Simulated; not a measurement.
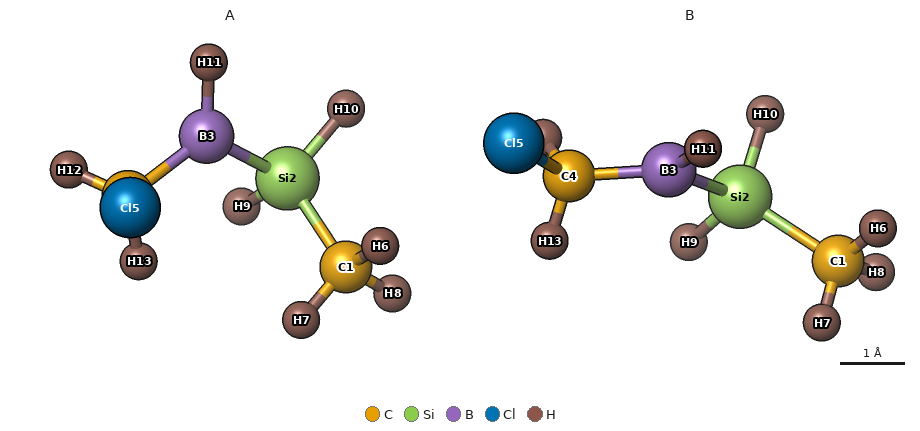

Two geometries of C2H8BClSi, drawn at one scale. One is the start of a relaxation, the other its converged end. The picture is a ball-and-stick view, seen at a tilt.

Level of theory: RHF/def2-mTZVP. (no spin polarisation; force threshold 0.015 eV/Å; at most 40 steps)

Question: Which one is relaxed?

Answer: Structure B is the relaxed one. The run was meant to prepare an end point of a later path (torsion) calculation, from a guessed geometry; whether the relaxed structure still is that end point isn't judged here. The largest move after the best rigid fit is that of H11, 1.85 Å. Largest moves by element: H 1.85 Å, Cl 1.60 Å, B 0.71 Å, C 0.55 Å, Si 0.33 Å. Some distances before and after: Si2–B3 1.931 → 2.049 Å, C4–Cl5 1.708 → 1.818 Å, C4–H13 1.192 → 1.083 Å, C1–H6 1.170 → 1.084 Å. Bond angles that change, for instance: Cl5–C4–H13 113.7° → 106.3°, B3–C4–H13 103.0° → 110.3°, Cl5–C4–H12 112.6° → 106.2°. Among other motions, groups turn about Si2–B3 by about 75°, B3–C4 by about 65°. The energy falls by 0.919 eV in 31 accepted moves (33 points after the start). Largest force component: 4.7 eV/Å at the start, 0.009 eV/Å at the end. The line search rejected the trial steps at points 10, 11 of the run, counted from 0. The forces were under the threshold at step 7 (counted from 0), but the run went on from there.

Limits of the set-up: Hartree-Fock leaves out electron correlation.

Cost: the run behind this (13 atoms in its input) needed 53 s of wall time on 2 threads of AMD EPYC 9R14 (Zen 4), with a peak memory of 0.29 GiB. Launch command: `dft run input.yaml --threads 2 --pin off --max-ram 3072MiB --backend cpu --events-out ev --progress --plain --runs-dir out`. The host was shared with other jobs. The program was a development build.
